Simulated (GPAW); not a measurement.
Property calculation, with input and output: SnNH4Cl

The run: property calculation of SnNH4Cl, SMILES [NH2][SnH2][Cl]. Method and program: RPBE/real-space grid, scalar-relativistic datasets (GPAW 26.7.0).

Some settings of this run were made unusual or wrong on purpose. The geometry comes from this level: PBE0-D4/def2-TZVP.

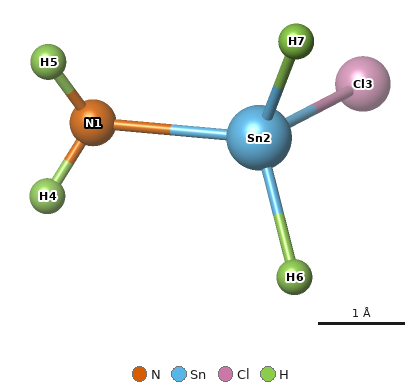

Figure 1. The structure (ball-and-stick view, seen at a tilt; atoms are numbered from 1 in the order of the input). Sticks mark near contacts.

### The input (gs_sp.py)
```python
import numpy as np
from ase.io import read
from ase.units import Debye
from gpaw import GPAW

# Atomic positions
mol = read('gs.sdf')
mol.center(vacuum=4.5)

# GPAW settings
calc = GPAW(mode='fd',
            h=0.2,
            xc='RPBE',
            convergence={'energy': 0.5, 'density': 0.5, 'eigenstates': 1.0},
            maxiter=83,
            txt='-')
mol.calc = calc

energy = mol.get_potential_energy()
print(f'Energy: {energy:.5f} eV')
forces = mol.get_forces()
print('Forces (eV/Ang)')
for symbol, f in zip(mol.symbols, forces):
    print(f'{symbol:2} {f[0]:9.4f} {f[1]:9.4f} {f[2]:9.4f}')
dipole = mol.get_dipole_moment() / Debye
print(f'Dipole = {np.linalg.norm(dipole):.3f} D')
homo, lumo = calc.get_homo_lumo()
print(f'HOMO                    {homo:.3f} eV')
print(f'LUMO                    {lumo:.3f} eV')
print(f'Gap                     {lumo - homo:.3f} eV')
```

### File gs.sdf
```

     RDKit          3D

  7  6  0  0  0  0  0  0  0  0999 V2000
   -0.9728   -0.0201   -0.8352 N   0  0  0  0  0  0  0  0  0  0  0  0
    0.5623    0.0414    0.4491 Sn  0  0  0  0  0  4  0  0  0  0  0  0
    0.8464   -2.1335    1.2510 Cl  0  0  0  0  0  0  0  0  0  0  0  0
   -1.8035    0.4855   -0.5665 H   0  0  0  0  0  0  0  0  0  0  0  0
   -0.7564    0.1652   -1.8030 H   0  0  0  0  0  0  0  0  0  0  0  0
    0.1728    0.9768    1.8146 H   0  0  0  0  0  0  0  0  0  0  0  0
    2.0124    0.4168   -0.3557 H   0  0  0  0  0  0  0  0  0  0  0  0
  2  1  1  0
  3  2  1  0
  4  1  1  0
  5  1  1  0
  6  2  1  0
  7  2  1  0
M  END
$$$$
```

Launched with:
```bash
python gs_sp.py
```

### What the program printed
```
__  _  _
 | _ |_)|_||  |
 |__||  | ||/\| - 26.7.0

units:  Angstrom and eV
cores:  1
OpenMP: False

Versions:
  Python: 3.12.14
  ASE:    3.29.0
  Numpy:  2.5.5
  Scipy:  1.18.1
  Libxc:  7.0.0

        _gpaw.cpython-312-aarch64-linux-gnu.so

Input parameters:
  mode=FD(),
  convergence={'energy': 0.5, 'density': 0.5, 'eigenstates': 1.0},
  h=0.2,
  maxiter=83,
  xc=XC(name='RPBE')

Diagonalizing LCAO Hamiltonian
Converting LCAO to fd mode
        .------------------------------.
       /|                              |
      / |                              |
     /  |                              |
    /   |                              |
   /    |                              |
  /     |                              |
 *      |                              |
 |      |            H                 |
 |      |                              |
 |      |            Cl                |
 |      |       H        H             |
 |      |         N                    |
 |      |         H                    |
 |      |                              |
 |      .------------------------------.
 |     /                              /
 |    /                              /
 |   /                              /
 |  /                              /
 | /                              /
 |/                              /
 *------------------------------*

Atoms  # Å, Bohr magnetons
|   | symbol |        x |        y |        z |    initial magnetic moments |
|---|--------|----------|----------|----------|-----------------------------|
| 0 |      N | 5.330700 | 6.613400 | 5.467800 | ( 0.0000,  0.0000,  0.0000) |
| 1 |     Sn | 6.865800 | 6.674900 | 6.752100 | ( 0.0000,  0.0000,  0.0000) |
| 2 |     Cl | 7.149900 | 4.500000 | 7.554000 | ( 0.0000,  0.0000,  0.0000) |
| 3 |      H | 4.500000 | 7.119000 | 5.736500 | ( 0.0000,  0.0000,  0.0000) |
| 4 |      H | 5.547100 | 6.798700 | 4.500000 | ( 0.0000,  0.0000,  0.0000) |
| 5 |      H | 6.476300 | 7.610300 | 8.117600 | ( 0.0000,  0.0000,  0.0000) |
| 6 |      H | 8.315900 | 7.050300 | 5.947300 | ( 0.0000,  0.0000,  0.0000) |

Unit cell  # Å
| periodic |         x |         y |         z |   lengths |    angles |
|----------|-----------|-----------|-----------|-----------|-----------|
|       no | 12.815900 |  0.000000 |  0.000000 | 12.815900 | 90.000000 |
|       no |  0.000000 | 12.110300 |  0.000000 | 12.110300 | 90.000000 |
|       no |  0.000000 |  0.000000 | 12.617600 | 12.617600 | 90.000000 |

Number of symmetries: 1
Symmetry operations  # r_c * U_cc + t_c -> r_c
|   | kind |            matrix            |
|---|------|------------------------------|
| 0 |  E   |  1, 0, 0,  0, 1, 0,  0, 0, 1 |

BZ-sampling:
  Number of BZ points: 1
  Number of IBZ points: 1

  Monkhorst-Pack size: [1, 1, 1]
  Monkhorst-Pack shift: [0, 0, 0]

K-points  # in reciprocal-cell coordinates
|   |                                coordinates |     weight |
|---|--------------------------------------------|------------|
| 0 | (  0.00000000,   0.00000000,   0.00000000) | 1.00000000 |

Uniform wave function grid shape: (np.int64(63), np.int64(59), np.int64(63))
Spin-components: 1 (collinear spins)
Bands:           21
Projectors:      28
Spin-degeneracy: 2
Datatype:        float64

  Storage: CPU
  Wave functions: 39_340_728 bytes (39_340_728 per core)

Parallelization:
  kpt:    1
  domain: 1
  band:   1

Density:
  Valence electrons: 30.0
  Components: 1
  Grid points: [64 60 64]
  Charge: 0.0  # |e|

Potential:
  Grid points: [64 60 64]

species:
  N:
    name:    Nitrogen
    Z:       7.0
    valence: 5
    core:    2
    charge:  0.0  # [|e|]
    file:    N.RPBE.gz
    compensation charges:
      type: gauss
      rc: 0.18  # [Å]
      lmax: 2
    cutoffs:
      filter: 1.11  # [Å]
      core: 0.96  # [Å]
    projectors
    | kind |    occ | energy [eV] | rcut [Å] |
    |------|--------|-------------|----------|
    |   2s |  2.000 |     -18.658 |    0.603 |
    |   2p |  3.000 |      -7.050 |    0.529 |
    |    s |        |       8.553 |    0.603 |
    |    p |        |      20.161 |    0.529 |
    |    d |        |       0.000 |    0.577 |

    Using partial waves for N as LCAO basis

  Sn:
    name:    Tin
    Z:       50.0
    valence: 14
    core:    36
    charge:  0.0  # [|e|]
    file:    Sn.RPBE.gz
    compensation charges:
      type: gauss
      rc: 0.38  # [Å]
      lmax: 2
    cutoffs:
      filter: 2.23  # [Å]
      core: 2.35  # [Å]
    projectors
    | kind |    occ | energy [eV] | rcut [Å] |
    |------|--------|-------------|----------|
    |   5s |  2.000 |     -10.465 |    1.201 |
    |   5p |  2.000 |      -3.644 |    1.270 |
    |   4d | 10.000 |     -25.852 |    1.185 |
    |    s |        |      16.747 |    1.201 |
    |    p |        |      23.567 |    1.270 |
    |    d |        |       1.359 |    1.185 |

    Using partial waves for Sn as LCAO basis

  Cl:
    name:    Chlorine
    Z:       17.0
    valence: 7
    core:    10
    charge:  0.0  # [|e|]
    file:    Cl.RPBE.gz
    compensation charges:
      type: gauss
      rc: 0.25  # [Å]
      lmax: 2
    cutoffs:
      filter: 1.40  # [Å]
      core: 1.49  # [Å]
    projectors
    | kind |    occ | energy [eV] | rcut [Å] |
    |------|--------|-------------|----------|
    |   3s |  2.000 |     -20.687 |    0.794 |
    |   3p |  5.000 |      -8.572 |    0.794 |
    |    s |        |       6.524 |    0.794 |
    |    p |        |      18.639 |    0.794 |
    |    d |        |       0.000 |    0.794 |

    Using partial waves for Cl as LCAO basis

  H:
    name:    Hydrogen
    Z:       1.0
    valence: 1
    core:    0
    charge:  0.0  # [|e|]
    file:    H.RPBE.gz
    compensation charges:
      type: gauss
      rc: 0.15  # [Å]
      lmax: 2
    cutoffs:
      filter: 0.85  # [Å]
      core: 0.53  # [Å]
    projectors
    | kind |    occ | energy [eV] | rcut [Å] |
    |------|--------|-------------|----------|
    |   1s |  1.000 |      -6.572 |    0.476 |
    |    s |        |      20.639 |    0.476 |
    |    p |        |       0.000 |    0.476 |

    Using partial waves for H as LCAO basis

Reference energy: -182112.860037  # eV

eigensolver:
  PPCG
  Converge bands: occupied
  niter=2

density mixing:
  MSR1-Mixer
  Pratt-step length: 0.05
  Maximum mixing coefficient: 0.75
  Old densities: 10
  SVD Regularization: 0.005
  Good broyden scale: 1.0
  Trust region scale: 1.0
  Backstep threshold: 4.0
  History deletion threshold: 6.0
  Fourier metric: weight=20.0, sigma=0.015

occupation numbers:
  # Zero width

FastPoissonSolver using
    Stencil: 6*3+1=19 point O(h^6) finite-difference Laplacian
    FFT axes: []
    FST axes: [np.int64(1), np.int64(0), np.int64(2)]

xc functional:
  name: RPBE with 2 nearest neighbor stencil
interpolation: tri-quintic # 5. degree polynomial

Initialization done in: 1.532 s

convergence criteria:
- Maximum [total energy] change in last 3 cyles: 0.5 eV / valence electron
- Maximum integral of absolute [dens]ity change: 0.5 electrons / valence electron
- Maximum integral of absolute [eigenst]ate change: 1 eV^2 / valence electron
maximum number of iterations: 83

SCF iterations
|iter     |     time |      energy | eigst |  dens |
|---------|----------|-------------|-------|-------|
|iter:   1| 00:00:03 |  -31.409769 | +0.80 |       |
|iter:   2| 00:00:04 |  -30.660273 | -0.33c| -0.83c|
|iter:   3| 00:00:05 |  -27.988957c| +0.01 | -0.87c|
|iter:   4| 00:00:06 |  -27.918492c| -0.36c| -1.41c|

Converged in 4 steps
SCF loop duration: 4.387 s (1.097 s/step)
Energy contributions relative to reference atoms: (reference = -182112.860037)

Energy contributions:
  Kinetic:          35.999418
  Coulomb:         -40.113360
  Zero:              1.496905
  External:          0.000000
  Xc:              -25.301455
  Entropy:           0.000000
  Spinorbit:         0.000000
  ----------------------------
  Free energy:     -27.918492
  Extrapolated:    -27.918492

dipole moment: (-0.078898, 0.582516, -0.217151)  # |e|*Ang

Fermi level: -4.095
Eigenvalues  # (at kpt = [0.000, 0.000, 0.000])
| band index |      eig [eV] | occ [0-2] |
|------------|---------------|-----------|
|          0 |       -26.703 |     2.000 |
|        ... |               |           |
|          7 |       -13.140 |     2.000 |
|          8 |       -12.431 |     2.000 |
|          9 |        -9.634 |     2.000 |
|         10 |        -8.841 |     2.000 |
|         11 |        -8.818 |     2.000 |
|         12 |        -7.368 |     2.000 |
|         13 |        -7.250 |     2.000 |
|         14 |        -6.582 |     2.000 |
|         15 |        -1.608 |     0.000 |
|         16 |        -1.229 |     0.000 |
|         17 |        -0.812 |     0.000 |
|         18 |         0.282 |     0.000 |
|         19 |         0.417 |     0.000 |
|         20 |         0.553 |     0.000 |

Gap: 4.974 eV
Transition (v -> c):
  (s=0, k=0, n=14, [0.00, 0.00, 0.00]) -> (s=0, k=0, n=15, [0.00, 0.00, 0.00])
No difference between direct/indirect transitions
vacuum-level: 0.000  # V
Energy: -27.91849 eV

Forces  # eV/Ang
|        x |       y |        z |
|----------|---------|----------|
| -0.88829 | 0.71472 | -0.47605 |  # N    0
|  0.32193 | 0.28787 |  0.13651 |  # Sn   1
| -0.03054 | 0.37841 |  0.04423 |  # Cl   2
| -1.11537 | 0.58726 |  0.30391 |  # H    3
|  0.09587 | 0.20081 | -1.31705 |  # H    4
| -0.06179 | 0.43521 |  0.66031 |  # H    5
|  0.66251 | 0.10414 | -0.34171 |  # H    6

Force computation time: 0.073  # s
Forces (eV/Ang)
N    -0.8883    0.7147   -0.4760
Sn    0.3219    0.2879    0.1365
Cl   -0.0305    0.3784    0.0442
H    -1.1154    0.5873    0.3039
H     0.0959    0.2008   -1.3170
H    -0.0618    0.4352    0.6603
H     0.6625    0.1041   -0.3417
Dipole = 3.010 D
HOMO                    -6.582 eV
LUMO                    -1.608 eV
Gap                     4.974 eV
```

### Outcome

| quantity | value |
| --- | --- |
| outcome | converged |
| energy relative to the program's reference atoms | −27.9185 eV |
| largest force | 1.336 eV/Å |
| HOMO | −6.58 eV |
| LUMO | −1.61 eV |
| dipole moment | 3.01 D |
| hardware | 1 thread of Arm Neoverse V2, 24 GiB of memory available, shared host |
| wall time | 6.5 s |
| peak memory | 0.73 GiB |

### Diagnosis

Some settings of this run were drawn to be unusual or wrong (conv set to {"energy": 0.5, "density": 0.5, "eigenstates": 1.0}). It converged; results that depend on the unusual settings are not reference values.
